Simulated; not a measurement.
Nudged elastic band, with input and output: BSiH$_{4}$OF

System: BSiH$_{4}$OF.
Method: RKS PBE0-D4/def2-SVPD.

It belongs to a series of runs on one base structure; here: band between the two ends. Figures and captions count atoms from 1; the log counts them from 0 in places.

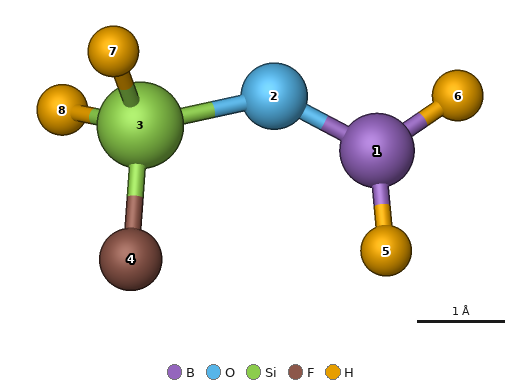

**Figure 1.** The starting structure (ball-and-stick view, seen at a tilt; atoms are numbered from 1 in the order of the input).

Input
```yaml
crystal:
  periodic: [false, false, false]
  atoms:
    - { symbol: B, position_ang: [-0.815906, 1.353881, -0.165039] }
    - { symbol: O, position_ang: [-0.055369, 0.459114, 0.505191] }
    - { symbol: Si, position_ang: [0.671212, -1.011624, 0.236292] }
    - { symbol: F, position_ang: [0.35878, -1.524705, -1.278802] }
    - { symbol: H, position_ang: [-1.13994, 1.140628, -1.309529] }
    - { symbol: H, position_ang: [-1.149327, 2.355302, 0.421391] }
    - { symbol: H, position_ang: [2.135937, -0.83417, 0.359091] }
    - { symbol: H, position_ang: [0.086713, -1.995526, 1.175506] }
basis:
  gaussian: { orbitals: def2-SVPD }
hamiltonian:
  xc: pbe0
  dispersion: d4
neb:
  order_check: false
  images: 9
  f_tol: 0.05
  max_iterations: 60
  final_atoms:
    - { symbol: B, position_ang: [-0.70549875, 1.3877594, -0.10951211] }
    - { symbol: O, position_ang: [-0.64907319, 0.1154484, 0.34973234] }
    - { symbol: Si, position_ang: [0.51671637, -1.06637557, 0.16801381] }
    - { symbol: F, position_ang: [0.03906652, -2.04382338, -1.04364199] }
    - { symbol: H, position_ang: [0.23064955, 1.84827852, -0.72658502] }
    - { symbol: H, position_ang: [-1.69936565, 2.03159763, 0.12158152] }
    - { symbol: H, position_ang: [1.81288412, -0.46186946, -0.22611987] }
    - { symbol: H, position_ang: [0.54672103, -1.86811555, 1.41063233] }
  initial_path:
    images:
      - { positions_ang: [[-0.815906, 1.353881, -0.165039], [-0.055369, 0.459114, 0.505191], [0.671212, -1.011624, 0.236292], [0.35878, -1.524705, -1.278802], [-1.13994, 1.140628, -1.309529], [-1.149327, 2.355302, 0.421391], [2.135937, -0.83417, 0.359091], [0.086713, -1.995526, 1.175506]] }
      - { positions_ang: [[-0.75641194, 1.3065838, -0.16091836], [-0.20005288, 0.35917969, 0.53435766], [0.64564683, -1.01966659, 0.25279852], [0.40597999, -1.53861972, -1.2770012], [-1.11514997, 1.15685452, -1.30042398], [-0.91940258, 2.30619845, 0.39713298], [1.84848733, -0.59199325, 0.31224014], [0.18300322, -2.0356369, 1.18591523]] }
      - { positions_ang: [[-0.69691788, 1.25928659, -0.15679772], [-0.34473676, 0.25924537, 0.56352433], [0.62008166, -1.02770917, 0.26930505], [0.45317997, -1.55253444, -1.27520039], [-1.09035994, 1.17308104, -1.29131897], [-0.68947816, 2.2570949, 0.37287496], [1.56103766, -0.34981649, 0.26538928], [0.27929345, -2.0757478, 1.19632447]] }
      - { positions_ang: [[-0.63742382, 1.21198939, -0.15267709], [-0.48942064, 0.15931106, 0.59269099], [0.59451649, -1.03575176, 0.28581157], [0.50037996, -1.56644917, -1.27339959], [-1.06556991, 1.18930756, -1.28221395], [-0.45955374, 2.20799136, 0.34861694], [1.273588, -0.10763974, 0.21853843], [0.37558367, -2.1158587, 1.2067337]] }
      - { positions_ang: [[-0.57792976, 1.16469218, -0.14855645], [-0.63410452, 0.05937674, 0.62185766], [0.56895132, -1.04379434, 0.30231809], [0.54757994, -1.58036389, -1.27159879], [-1.04077988, 1.20553408, -1.27310894], [-0.22962933, 2.15888781, 0.32435891], [0.98613833, 0.13453701, 0.17168757], [0.47187389, -2.1559696, 1.21714294]] }
      - { positions_ang: [[-0.5184357, 1.11739498, -0.14443581], [-0.7787884, -0.04055757, 0.65102432], [0.54338615, -1.05183693, 0.31882461], [0.59477993, -1.59427861, -1.26979798], [-1.01598985, 1.2217606, -1.26400392], [0.00029509, 2.10978426, 0.30010089], [0.69868866, 0.37671377, 0.12483671], [0.56816412, -2.19608049, 1.22755217]] }
      - { positions_ang: [[-0.55584831, 1.17146786, -0.13745107], [-0.75284536, -0.00935638, 0.59076593], [0.5380522, -1.05474466, 0.28866245], [0.48363725, -1.68418756, -1.22456678], [-0.76666197, 1.34706418, -1.15652014], [-0.33963706, 2.09414693, 0.26439702], [0.92152775, 0.20899712, 0.05464539], [0.5638755, -2.1304875, 1.2641682]] }
      - { positions_ang: [[-0.59326092, 1.22554075, -0.13046633], [-0.72690232, 0.02184482, 0.53050753], [0.53271824, -1.05765238, 0.25850029], [0.37249456, -1.77409652, -1.17933558], [-0.51733409, 1.47236777, -1.04903636], [-0.67956921, 2.07850961, 0.22869314], [1.14436684, 0.04128048, -0.01554592], [0.55958688, -2.06489452, 1.30078423]] }
      - { positions_ang: [[-0.63067353, 1.27961363, -0.12348159], [-0.70095927, 0.05304601, 0.47024913], [0.52738428, -1.06056011, 0.22833813], [0.26135188, -1.86400547, -1.13410439], [-0.26800621, 1.59767135, -0.94155258], [-1.01950135, 2.06287228, 0.19298927], [1.36720593, -0.12643617, -0.08573724], [0.55529827, -1.99930153, 1.33740027]] }
      - { positions_ang: [[-0.66808614, 1.33368652, -0.11649685], [-0.67501623, 0.08424721, 0.40999073], [0.52205033, -1.06346784, 0.19817597], [0.1502092, -1.95391443, -1.08887319], [-0.01867833, 1.72297494, -0.8340688], [-1.3594335, 2.04723495, 0.15728539], [1.59004503, -0.29415281, -0.15592856], [0.55100965, -1.93370854, 1.3740163]] }
      - { positions_ang: [[-0.70549875, 1.3877594, -0.10951211], [-0.64907319, 0.1154484, 0.34973234], [0.51671637, -1.06637557, 0.16801381], [0.03906652, -2.04382338, -1.04364199], [0.23064955, 1.84827852, -0.72658502], [-1.69936565, 2.03159763, 0.12158152], [1.81288412, -0.46186946, -0.22611987], [0.54672103, -1.86811555, 1.41063233]] }
```

Launch command:
```bash
dft run input.yaml --threads 2 --pin off --max-ram 3072MiB --backend cpu --events-out ev --progress --plain --runs-dir out
```

What the program printed
```
Engine: dft, aarch64-unknown-linux-gnu
Functional definition: PBE0
  parameter a = 0.25
  parameter kappa = 0.804
  parameter beta = 0.06672455060314922
  exchange = (1 - a)*pbe_x(kappa = kappa, mu = beta*pi^2/3) + a*exact_x
  correlation = pbe_c(beta = beta)
1030 factors; their error is unknown
mean field evaluation 1: about -13366.0146 eV, gradient 5.2e1 eV
mean field evaluation 2: about -13357.7372 eV, gradient 8.6e1 eV
mean field evaluation 4: about -13370.5861 eV, gradient 4.4e0 eV
mean field evaluation 8: about -13370.6151 eV, gradient 8.1e-3 eV
mean field -13370.70469837 eV, -491.3643346761 hartree, gradient 6.1e-5 eV, S^2 0.000000; 0 other end points of the search recorded, 0 dependent functions left out
the calculation of the forces begins
reference -13370.70473364 eV, -491.3643359720 hartree; 20, 20 occupied and 102, 102 virtual orbitals, 1030 factors
1030 factors; their error is unknown
mean field evaluation 16: about -13365.9767 eV, gradient 5.2e1 eV
mean field -13370.70927754 eV, -491.3645029574 hartree, gradient 5.1e-5 eV, S^2 0.000000; 0 other end points of the search recorded, 0 dependent functions left out
[... from here on the field's lines of each further geometry are left out, up to the last ...]
NEB iter   1: max|band force component| = 1.320e1 eV/Å  barrier→ = 4.8950 eV  barrier← = 4.8991 eV  Δτ_max = 0.1975 Å  (271 SCF iters)
NEB iter   2: max|band force component| = 4.359e0 eV/Å  barrier→ = 1.9158 eV  barrier← = 1.9199 eV  Δτ_max = 0.2000 Å  (295 SCF iters)
NEB iter   3: max|band force component| = 1.780e0 eV/Å  barrier→ = 1.2409 eV  barrier← = 1.2450 eV  Δτ_max = 0.1999 Å  (304 SCF iters)
NEB iter   4: max|band force component| = 8.941e-1 eV/Å  barrier→ = 0.9601 eV  barrier← = 0.9642 eV  Δτ_max = 0.1970 Å  (275 SCF iters)
NEB iter   5: max|band force component| = 6.110e-1 eV/Å  barrier→ = 0.7810 eV  barrier← = 0.7852 eV  Δτ_max = 0.1984 Å  (271 SCF iters)
NEB iter   6: max|band force component| = 5.527e-1 eV/Å  barrier→ = 0.6138 eV  barrier← = 0.6179 eV  Δτ_max = 0.1973 Å  (272 SCF iters)
NEB iter   7: max|band force component| = 4.931e-1 eV/Å  barrier→ = 0.4737 eV  barrier← = 0.4778 eV  CI = image 5  Δτ_max = 0.1999 Å  (278 SCF iters)
NEB iter   8: max|band force component| = 5.126e-1 eV/Å  barrier→ = 0.3248 eV  barrier← = 0.3289 eV  CI = image 5  Δτ_max = 0.1965 Å  (283 SCF iters)
NEB iter   9: max|band force component| = 1.681e0 eV/Å  barrier→ = 0.2897 eV  barrier← = 0.2938 eV  CI = image 4  Δτ_max = 0.0993 Å  (274 SCF iters)
NEB iter  10: max|band force component| = 1.261e0 eV/Å  barrier→ = 0.2249 eV  barrier← = 0.2291 eV  CI = image 5  Δτ_max = 0.1014 Å  (272 SCF iters)
NEB iter  11: max|band force component| = 1.192e0 eV/Å  barrier→ = 0.1629 eV  barrier← = 0.1670 eV  CI = image 5  Δτ_max = 0.1002 Å  (270 SCF iters)
NEB iter  12: max|band force component| = 7.211e-1 eV/Å  barrier→ = 0.0965 eV  barrier← = 0.1006 eV  CI = image 5  Δτ_max = 0.1980 Å  (258 SCF iters)
NEB iter  13: max|band force component| = 3.412e-1 eV/Å  barrier→ = 0.0373 eV  barrier← = 0.0414 eV  CI = image 3  Δτ_max = 0.1133 Å  (274 SCF iters)
NEB iter  14: max|band force component| = 1.716e-1 eV/Å  barrier→ = 0.0211 eV  barrier← = 0.0252 eV  CI = image 2  Δτ_max = 0.1364 Å  (263 SCF iters)
NEB iter  15: max|band force component| = 1.305e-1 eV/Å  barrier→ = 0.0134 eV  barrier← = 0.0175 eV  CI = image 2  Δτ_max = 0.1426 Å  (268 SCF iters)
NEB iter  16: max|band force component| = 7.891e-1 eV/Å  barrier→ = 0.0594 eV  barrier← = 0.0636 eV  CI = image 5  Δτ_max = 0.0717 Å  (263 SCF iters)
NEB iter  17: max|band force component| = 1.658e-1 eV/Å  barrier→ = 0.0237 eV  barrier← = 0.0279 eV  CI = image 5  Δτ_max = 0.1449 Å  (264 SCF iters)
NEB iter  18: max|band force component| = 1.430e0 eV/Å  barrier→ = 0.1527 eV  barrier← = 0.1569 eV  CI = image 4  Δτ_max = 0.0722 Å  (272 SCF iters)
NEB iter  19: max|band force component| = 7.753e-1 eV/Å  barrier→ = 0.0755 eV  barrier← = 0.0796 eV  CI = image 4  Δτ_max = 0.0720 Å  (260 SCF iters)
NEB iter  20: max|band force component| = 1.444e-1 eV/Å  barrier→ = 0.0160 eV  barrier← = 0.0202 eV  CI = image 4  Δτ_max = 0.1428 Å  (262 SCF iters)
NEB iter  21: max|band force component| = 1.731e-1 eV/Å  barrier→ = 0.0141 eV  barrier← = 0.0182 eV  CI = image 5  Δτ_max = 0.0717 Å  (261 SCF iters)
NEB iter  22: max|band force component| = 9.565e-2 eV/Å  barrier→ = 0.0124 eV  barrier← = 0.0165 eV  CI = image 5  Δτ_max = 0.0264 Å  (266 SCF iters)
NEB iter  23: max|band force component| = 9.865e-2 eV/Å  barrier→ = 0.0113 eV  barrier← = 0.0154 eV  CI = image 4  Δτ_max = 0.0372 Å  (239 SCF iters)
NEB iter  24: max|band force component| = 1.813e-1 eV/Å  barrier→ = 0.0121 eV  barrier← = 0.0162 eV  CI = image 5  Δτ_max = 0.0174 Å  (255 SCF iters)
NEB iter  25: max|band force component| = 8.476e-2 eV/Å  barrier→ = 0.0110 eV  barrier← = 0.0151 eV  CI = image 4  Δτ_max = 0.0187 Å  (255 SCF iters)
NEB iter  26: max|band force component| = 3.105e-1 eV/Å  barrier→ = 0.0145 eV  barrier← = 0.0187 eV  CI = image 5  Δτ_max = 0.0093 Å  (252 SCF iters)
NEB iter  27: max|band force component| = 1.703e-1 eV/Å  barrier→ = 0.0112 eV  barrier← = 0.0154 eV  CI = image 5  Δτ_max = 0.0188 Å  (250 SCF iters)
NEB iter  28: max|band force component| = 6.940e-2 eV/Å  barrier→ = 0.0110 eV  barrier← = 0.0152 eV  CI = image 4  Δτ_max = 0.0105 Å  (253 SCF iters)
the calculation of the forces begins
reference -13370.70800181 eV, -491.3644560752 hartree; 20, 20 occupied and 102, 102 virtual orbitals, 1030 factors
1030 factors; their error is unknown
mean field evaluation 2080: about -13357.6587 eV, gradient 8.6e1 eV
mean field -13370.69361425 eV, -491.3639273421 hartree, gradient 9.1e-6 eV, S^2 0.000000; 1 other end points of the search recorded, 0 dependent functions left out
the calculation of the forces begins
reference -13370.69364954 eV, -491.3639286389 hartree; 20, 20 occupied and 102, 102 virtual orbitals, 1030 factors
NEB iter  29: max|band force component| = 8.710e-3 eV/Å  barrier→ = 0.0108 eV  barrier← = 0.0150 eV  CI = image 4  Δτ_max = 0.0000 Å  (435 SCF iters)
```

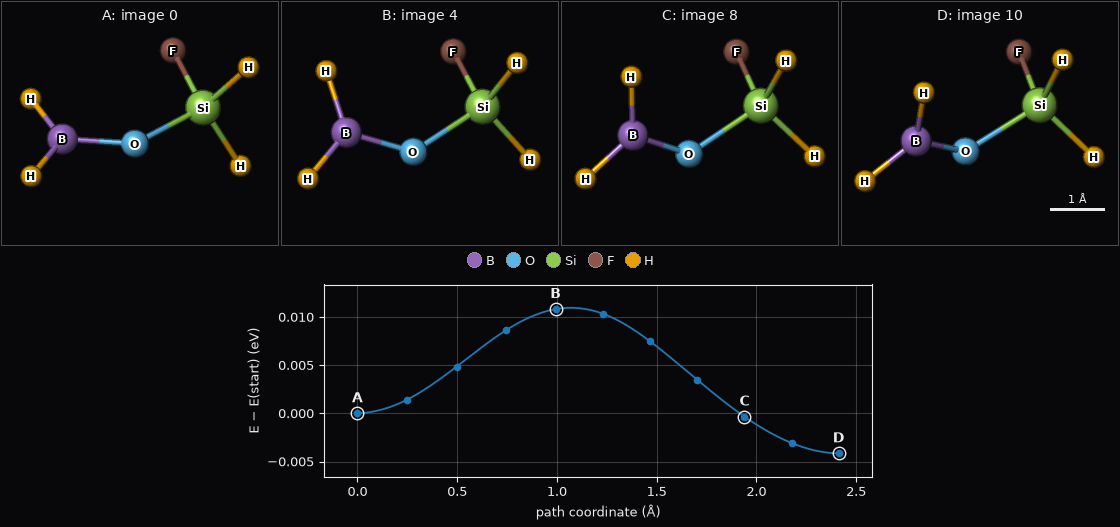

**Figure 2.** Images of the last band (counted from 0; ball-and-stick, seen at a tilt) above the energy along the path; the line is a cubic interpolation that uses the forces. The highest image is number 4, 0.011 eV above the start and 0.015 eV above the end (the climbing image); the end lies 0.004 eV below the start. The path is 2.41 Å long. The band converged in 29 iterations.

```
Total energy: -13370.79973688 eV, -491.3678272767 hartree
Atom 0 at    -0.821587     1.330432    -0.080210 Å, force    -0.001705    -0.001186     0.004674 eV/Å
Atom 1 at    -0.252048     0.318652     0.617688 Å, force     0.003660    -0.001715    -0.008828 eV/Å
Atom 2 at     0.664157    -1.004750     0.180052 Å, force    -0.004038     0.002156     0.004497 eV/Å
Atom 3 at     0.019962    -1.692664    -1.150128 Å, force     0.000883     0.000588    -0.000822 eV/Å
Atom 4 at    -0.724226     1.369519    -1.285777 Å, force    -0.001679    -0.000664    -0.000033 eV/Å
Atom 5 at    -1.415910     2.177007     0.542295 Å, force     0.002188     0.000566    -0.000322 eV/Å
Atom 6 at     2.038779    -0.570607    -0.164696 Å, force     0.000659     0.000551     0.001106 eV/Å
Atom 7 at     0.582973    -1.984689     1.284878 Å, force     0.000033    -0.000296    -0.000271 eV/Å
Dipole moment:     0.239073    -0.021020     0.170909 e Å
this run last wrote the band of iteration 29 to [file]
```

The last band as extended XYZ (Å, eV, eV/Å)
```
8
Properties=species:S:1:pos:R:3:forces:R:3 image=0 energy=-13370.81052
B    -0.8159    1.3539   -0.1650   -0.0012   0.0030   0.0050
O    -0.0554    0.4591    0.5052    0.0056  -0.0065  -0.0017
Si    0.6712   -1.0116    0.2363   -0.0016   0.0103   0.0093
F     0.3588   -1.5247   -1.2788   -0.0004  -0.0065  -0.0090
H    -1.1399    1.1406   -1.3095    0.0005  -0.0060  -0.0085
H    -1.1493    2.3553    0.4214   -0.0003   0.0035   0.0065
H     2.1359   -0.8342    0.3591   -0.0005   0.0011  -0.0007
H     0.0867   -1.9955    1.1755   -0.0021   0.0011  -0.0008
8
Properties=species:S:1:pos:R:3:forces:R:3 image=1 energy=-13370.80910
B    -0.8091    1.3564   -0.1630    0.0028   0.0015   0.0011
O    -0.1136    0.4260    0.5295    0.0006  -0.0033  -0.0034
Si    0.6600   -1.0164    0.2371    0.0070   0.0035   0.0029
F     0.2818   -1.5662   -1.2502    0.0008   0.0010  -0.0016
H    -1.0079    1.2103   -1.3465   -0.0078  -0.0035   0.0011
H    -1.2114    2.3201    0.4434    0.0019   0.0005   0.0000
H     2.1218   -0.7812    0.2709    0.0011  -0.0012   0.0023
H     0.1706   -2.0061    1.2228   -0.0063   0.0015  -0.0024
8
Properties=species:S:1:pos:R:3:forces:R:3 image=2 energy=-13370.80567
B    -0.8132    1.3496   -0.1491   -0.0019  -0.0008  -0.0047
O    -0.1578    0.3980    0.5548    0.0044   0.0050  -0.0008
Si    0.6621   -1.0123    0.2281    0.0024  -0.0083   0.0016
F     0.1756   -1.6210   -1.2039    0.0059   0.0051  -0.0009
H    -0.9220    1.2513   -1.3493   -0.0102  -0.0033   0.0010
H    -1.2725    2.2830    0.4638    0.0034   0.0033   0.0026
H     2.1090   -0.7130    0.1207    0.0020  -0.0007   0.0018
H     0.3109   -1.9927    1.2791   -0.0059  -0.0003  -0.0007
8
Properties=species:S:1:pos:R:3:forces:R:3 image=3 energy=-13370.80188
B    -0.8239    1.3355   -0.1195   -0.0002   0.0003   0.0030
O    -0.2048    0.3623    0.5895    0.0069   0.0002  -0.0096
Si    0.6687   -1.0044    0.2083   -0.0046   0.0003   0.0051
F     0.0920   -1.6584   -1.1691    0.0042   0.0023  -0.0027
H    -0.8354    1.2944   -1.3283   -0.0085  -0.0025  -0.0004
H    -1.3501    2.2300    0.4973    0.0024   0.0013   0.0015
H     2.0828   -0.6321   -0.0313    0.0017  -0.0016   0.0036
H     0.4627   -1.9843    1.2972   -0.0019  -0.0003  -0.0004
8
Properties=species:S:1:pos:R:3:forces:R:3 image=4 energy=-13370.79970
B    -0.8216    1.3304   -0.0802   -0.0017  -0.0012   0.0047
O    -0.2520    0.3187    0.6177    0.0037  -0.0017  -0.0088
Si    0.6642   -1.0048    0.1801   -0.0040   0.0022   0.0045
F     0.0200   -1.6927   -1.1501    0.0009   0.0006  -0.0008
H    -0.7242    1.3695   -1.2858   -0.0017  -0.0007   0.0000
H    -1.4159    2.1770    0.5423    0.0022   0.0006  -0.0003
H     2.0388   -0.5706   -0.1647    0.0007   0.0006   0.0011
H     0.5830   -1.9847    1.2849    0.0000  -0.0003  -0.0003
8
Properties=species:S:1:pos:R:3:forces:R:3 image=5 energy=-13370.80018
B    -0.8145    1.3274   -0.0349    0.0021   0.0016  -0.0082
O    -0.2978    0.2717    0.6393   -0.0019  -0.0050   0.0005
Si    0.6553   -1.0072    0.1467   -0.0056  -0.0087  -0.0038
F    -0.0397   -1.7224   -1.1433    0.0046   0.0036   0.0082
H    -0.6082    1.4516   -1.2216    0.0034   0.0027   0.0031
H    -1.4725    2.1254    0.5867   -0.0033   0.0033   0.0028
H     1.9867   -0.5153   -0.2814   -0.0018   0.0031  -0.0043
H     0.6829   -1.9883    1.2528    0.0025  -0.0005   0.0016
8
Properties=species:S:1:pos:R:3:forces:R:3 image=6 energy=-13370.80305
B    -0.7766    1.3413   -0.0775   -0.0001   0.0002   0.0008
O    -0.3823    0.2473    0.6188   -0.0037  -0.0026  -0.0012
Si    0.6135   -1.0197    0.1785    0.0003  -0.0023  -0.0003
F    -0.0520   -1.7891   -1.0951   -0.0018  -0.0033   0.0034
H    -0.3855    1.5135   -1.2110    0.0097   0.0047   0.0029
H    -1.5147    2.1237    0.4696   -0.0029  -0.0015  -0.0015
H     1.9367   -0.5088   -0.2539   -0.0039   0.0036  -0.0056
H     0.6529   -1.9653    1.3147    0.0024   0.0013   0.0015
8
Properties=species:S:1:pos:R:3:forces:R:3 image=7 energy=-13370.80705
B    -0.7465    1.3529   -0.1093    0.0011   0.0004   0.0009
O    -0.4739    0.2137    0.5726   -0.0041  -0.0028  -0.0024
Si    0.5759   -1.0317    0.1990   -0.0007  -0.0007  -0.0008
F    -0.0280   -1.8470   -1.0764   -0.0023  -0.0046   0.0031
H    -0.1642    1.5934   -1.1445    0.0093   0.0051   0.0056
H    -1.5711    2.1047    0.3496   -0.0032  -0.0019  -0.0024
H     1.8973   -0.4926   -0.2044   -0.0035   0.0024  -0.0054
H     0.6027   -1.9504    1.3574    0.0034   0.0022   0.0015
8
Properties=species:S:1:pos:R:3:forces:R:3 image=8 energy=-13370.81086
B    -0.7220    1.3669   -0.1161    0.0005   0.0005   0.0009
O    -0.5571    0.1727    0.5026   -0.0025  -0.0019  -0.0033
Si    0.5433   -1.0472    0.1963   -0.0009  -0.0002  -0.0005
F     0.0111   -1.8962   -1.0886   -0.0017  -0.0047   0.0021
H     0.0283    1.6934   -1.0103    0.0065   0.0043   0.0062
H    -1.6223    2.0791    0.2552   -0.0023  -0.0015  -0.0023
H     1.8645   -0.4771   -0.1634   -0.0023   0.0012  -0.0045
H     0.5463   -1.9487    1.3685    0.0027   0.0023   0.0014
8
Properties=species:S:1:pos:R:3:forces:R:3 image=9 energy=-13370.81360
B    -0.7164    1.3751   -0.1130    0.0001   0.0003   0.0003
O    -0.6120    0.1378    0.4283   -0.0016  -0.0007  -0.0018
Si    0.5305   -1.0561    0.1832   -0.0002   0.0004  -0.0009
F     0.0378   -1.9647   -1.0759   -0.0008  -0.0034   0.0012
H     0.1419    1.7783   -0.8681    0.0032   0.0024   0.0044
H    -1.6730    2.0468    0.1856   -0.0011  -0.0007  -0.0014
H     1.8378   -0.4575   -0.1818   -0.0010   0.0000  -0.0024
H     0.5456   -1.9168    1.3858    0.0015   0.0016   0.0007
8
Properties=species:S:1:pos:R:3:forces:R:3 image=10 energy=-13370.81468
B    -0.7055    1.3878   -0.1095    0.0001  -0.0016   0.0006
O    -0.6491    0.1154    0.3497   -0.0012   0.0004  -0.0002
Si    0.5167   -1.0664    0.1680   -0.0019   0.0018  -0.0009
F     0.0391   -2.0438   -1.0436   -0.0006  -0.0007  -0.0009
H     0.2306    1.8483   -0.7266    0.0003   0.0016  -0.0006
H    -1.6994    2.0316    0.1216    0.0016  -0.0015   0.0000
H     1.8129   -0.4619   -0.2261    0.0008   0.0005   0.0005
H     0.5467   -1.8681    1.4106    0.0009  -0.0005   0.0016
```

Results in brief

```json
{"quantity": "outcome", "value": "converged"}
{"quantity": "highest image above the start", "value": "0.011 eV"}
{"quantity": "highest image above the end", "value": "0.015 eV"}
{"quantity": "hardware", "value": "2 threads of Arm Neoverse V1, 24 GiB of memory available, shared host"}
{"quantity": "wall time", "value": "9.9 min (CPU time 19 min)"}
{"quantity": "peak memory", "value": "0.26 GiB"}
```

Whether the highest image is a saddle point, and of what order, was not checked.
